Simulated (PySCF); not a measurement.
## Two runs on C6H4F2

System: C6H4F2 (metadifluorobenzene), SMILES Fc1cccc(F)c1.
Method of run A: GIAO PBE0/def2-SVP NMR shielding, non-relativistic, gas phase (PySCF 2.14.0).

The geometry comes from this level: PBE0-D3(BJ)/def2-SVP. Text and figures count atoms from 1; the logs count them from 0 in places.

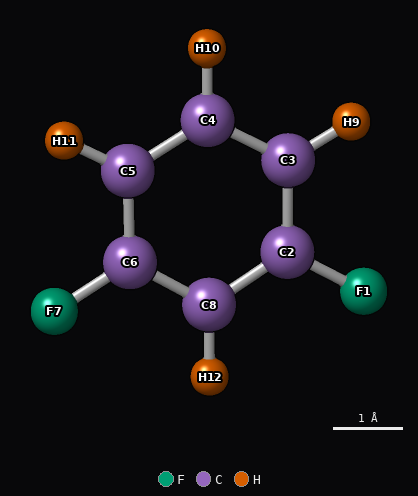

Figure 1. The structure as given in the input (ball-and-stick view, seen at a tilt; atoms are numbered from 1 in the order of the input). Bond lengths as drawn: C–C 1.39 Å, C–F 1.33 Å and C–H 1.09 Å.

### Input, run A
```
{"job": {"kind": "nmr", "xc": "PBE0", "basis": "def2-SVP", "pop": true}, "charge": 0, "multiplicity": 1}
F     -1.686007    -1.999592    -0.227673
C     -0.873486    -0.952888    -0.113989
C      0.496588    -1.163657    -0.004636
C      1.332801    -0.055196     0.115401
C      0.815262     1.238431     0.124995
C     -0.560564     1.402526     0.010874
F     -1.069284     2.630879     0.015283
C     -1.426860     0.322165    -0.108659
H      0.884922    -2.182758    -0.014311
H      2.411321    -0.202687     0.202914
H      1.453950     2.117667     0.217445
H     -2.503483     0.469717    -0.195751
```

The first line tells a small driver script what to run in PySCF; the rest is the geometry in Å.

Hardware: 1 CPU thread, shared host.

### Output (run A)
```
coarse grid: 11168 points
cycle   1  E = -429.8133593095  dE =  1.371e+00  |g| = 6.201e-01  |ddm| = 4.370e+00
cycle   2  E = -429.7661549049  dE =  4.720e-02  |g| = 8.140e-01  |ddm| = 1.337e+00
cycle   3  E = -429.8827841157  dE = -1.166e-01  |g| = 8.994e-02  |ddm| = 7.911e-01
cycle   4  E = -429.8845432776  dE = -1.759e-03  |g| = 3.638e-02  |ddm| = 1.336e-01
cycle   5  E = -429.8848779072  dE = -3.346e-04  |g| = 1.126e-02  |ddm| = 4.733e-02
cycle   6  E = -429.8849099097  dE = -3.200e-05  |g| = 2.760e-03  |ddm| = 1.620e-02
cycle   7  E = -429.8849116397  dE = -1.730e-06  |g| = 1.033e-03  |ddm| = 3.752e-03
final grid: 111944 points
cycle   8  E = -429.9436168921  dE = -2.121e-05  |g| = 7.607e-03  |ddm| = 2.854e-02
cycle   9  E = -429.9436053906  dE =  1.150e-05  |g| = 1.105e-02  |ddm| = 1.889e-02
cycle  10  E = -429.9436301823  dE = -2.479e-05  |g| = 8.960e-04  |ddm| = 1.167e-02
cycle  11  E = -429.9436303555  dE = -1.732e-07  |g| = 1.501e-04  |ddm| = 1.169e-03
cycle  12  E = -429.9436303589  dE = -3.466e-09  |g| = 9.240e-05  |ddm| = 2.845e-04
cycle  13  E = -429.9436303613  dE = -2.339e-09  |g| = 1.789e-05  |ddm| = 1.148e-04
cycle  14  E = -429.9436303613  dE = -8.197e-11  |g| = 2.684e-06  |ddm| = 2.264e-05
converged SCF energy = -429.9436303613

GIAO shielding tensors (ppm)
atom      isotropic    diamagn.    paramagn.     s11        s22        s33       span
  0 F      300.966     470.349    -169.383    222.711    289.501    390.686    167.974
  1 C       30.759     253.469    -222.710    -50.711     41.754    101.233    151.944
  2 C       85.037     253.417    -168.380      7.099     67.108    180.904    173.805
  3 C       64.733     253.347    -188.614    -33.924     40.562    187.562    221.486
  4 C       84.978     252.911    -167.932      6.892     67.194    180.849    173.956
  5 C       30.808     253.813    -223.005    -50.686     41.812    101.296    151.982
  6 F      300.979     469.627    -168.648    222.846    289.362    390.729    167.884
  7 C       91.538     253.305    -161.767     31.424     71.037    172.154    140.729
  8 H       24.711      31.190      -6.479     21.403     25.245     27.485      6.082
  9 H       24.162      30.405      -6.243     20.905     24.729     26.851      5.947
 10 H       24.704      30.719      -6.015     21.404     25.226     27.484      6.080
 11 H       24.773      30.930      -6.157     21.223     25.490     27.605      6.381
```

For run B the input was changed thus:
```diff
-"basis": "def2-SVP"
+"basis": "def2-TZVP"
```

What does this change do to the results?

The total energy of run B is 305.7 kcal/mol lower, which measures the change of settings and not a stability. The LUMO goes from −0.55 to −0.65 eV. The dipole moment goes from 1.34 to 1.37 D. Of all shieldings, the largest change is that of C2 and C6, by −16.0 ppm. The number of SCF iterations is the same. The basis functions go from 132 to 272.

### Output (run B)
```
coarse grid: 11168 points
cycle   1  E = -430.3704684897  dE =  1.436e+00  |g| = 6.275e-01  |ddm| = 7.394e+00
cycle   2  E = -430.3255828641  dE =  4.489e-02  |g| = 8.307e-01  |ddm| = 2.117e+00
cycle   3  E = -430.4369349301  dE = -1.114e-01  |g| = 9.944e-02  |ddm| = 1.293e+00
cycle   4  E = -430.4388467841  dE = -1.912e-03  |g| = 4.528e-02  |ddm| = 1.071e-01
cycle   5  E = -430.4393534500  dE = -5.067e-04  |g| = 1.170e-02  |ddm| = 3.771e-02
cycle   6  E = -430.4393843638  dE = -3.091e-05  |g| = 3.667e-03  |ddm| = 1.061e-02
cycle   7  E = -430.4393874719  dE = -3.108e-06  |g| = 1.032e-03  |ddm| = 5.081e-03
final grid: 111944 points
cycle   8  E = -430.4307586635  dE = -7.036e-05  |g| = 6.847e-03  |ddm| = 7.682e-02
cycle   9  E = -430.4307508686  dE =  7.795e-06  |g| = 9.397e-03  |ddm| = 1.199e-02
cycle  10  E = -430.4307690574  dE = -1.819e-05  |g| = 1.306e-03  |ddm| = 1.110e-02
cycle  11  E = -430.4307693229  dE = -2.655e-07  |g| = 2.892e-04  |ddm| = 2.781e-03
cycle  12  E = -430.4307693385  dE = -1.559e-08  |g| = 1.151e-04  |ddm| = 4.352e-04
cycle  13  E = -430.4307693415  dE = -3.066e-09  |g| = 4.417e-05  |ddm| = 1.169e-04
cycle  14  E = -430.4307693420  dE = -4.970e-10  |g| = 4.151e-06  |ddm| = 3.293e-05
converged SCF energy = -430.4307693420

GIAO shielding tensors (ppm)
atom      isotropic    diamagn.    paramagn.     s11        s22        s33       span
  0 F      287.566     471.865    -184.299    206.850    286.680    369.167    162.317
  1 C       14.759     245.398    -230.639    -72.255     28.985     87.546    159.801
  2 C       71.905     257.072    -185.167    -11.854     57.809    169.760    181.614
  3 C       50.810     256.361    -205.551    -56.647     31.241    177.837    234.484
  4 C       71.843     256.750    -184.908    -12.077     57.896    169.709    181.787
  5 C       14.810     245.079    -230.268    -72.222     29.042     87.611    159.834
  6 F      287.557     471.736    -184.179    206.975    286.524    369.173    162.197
  7 C       79.046     258.062    -179.017     15.564     61.134    160.439    144.876
  8 H       24.559      30.849      -6.290     21.615     24.529     27.535      5.920
  9 H       23.973      29.916      -5.943     20.917     24.035     26.968      6.051
 10 H       24.553      30.410      -5.857     21.617     24.509     27.534      5.917
 11 H       24.680      30.727      -6.047     21.683     24.534     27.824      6.141
```

### The two runs side by side

```tsv
quantity	run A	run B
outcome	converged	converged
total energy (hartree)	−429.943630	−430.430769
HOMO (eV)	−7.29	−7.31
LUMO (eV)	−0.55	−0.65
dipole moment (D)	1.34	1.37
shielding of F1 (ppm)	301.0	287.6
shielding of C2 (ppm)	30.8	14.8
shielding of C3 (ppm)	85.0	71.9
shielding of C4 (ppm)	64.7	50.8
shielding of C5 (ppm)	85.0	71.8
shielding of C6 (ppm)	30.8	14.8
shielding of F7 (ppm)	301.0	287.6
SCF iterations	14	14
basis functions	132	272
wall time (shared host)	11 s	35 s
```
